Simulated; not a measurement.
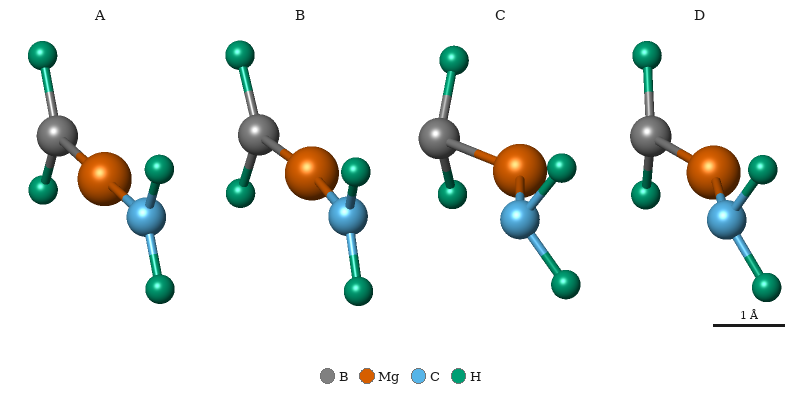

4 geometries from one relaxation of CH$_{4}$BMg (charge −1), in shuffled order. A ball-and-stick model, seen from a free direction.

All numbers below come from RKS PBE0-D4/def2-TZVPD. (force threshold 0.005 eV/Å; at most 200 steps)

Q: Order the frames from highest to lowest energy.

A: C, D, B, A. They are steps 0, 1, 3, 11, at +17.9 kcal/mol, +5.71 kcal/mol, +1.19 kcal/mol relative to the last. The energy falls by 17.9 kcal/mol in 9 accepted moves (11 points after the start). Largest force component: 1.7 eV/Å at the start, 0.00028 eV/Å at the end. The line search rejected the trial steps at points 5, 8 of the run, counted from 0. The largest move after the best rigid fit is that of the C atom, 0.38 Å. By element the largest moves are C 0.38 Å, B 0.33 Å, H 0.27 Å, Mg 0.26 Å. Some distances before and after: B–Mg 2.187 → 2.268 Å, C–Mg 2.068 → 2.004 Å, C–H 1.136 → 1.098 Å, B–H 1.233 → 1.217 Å. Among the angles between lasting bonds that change: B–Mg–C 147.9° → 180.0°, Mg–C–H 108.2° → 125.8°, Mg–B–H 113.5° → 124.9°. Cost: 20 s on 2 threads of Intel Xeon Platinum 8488C (shared host).
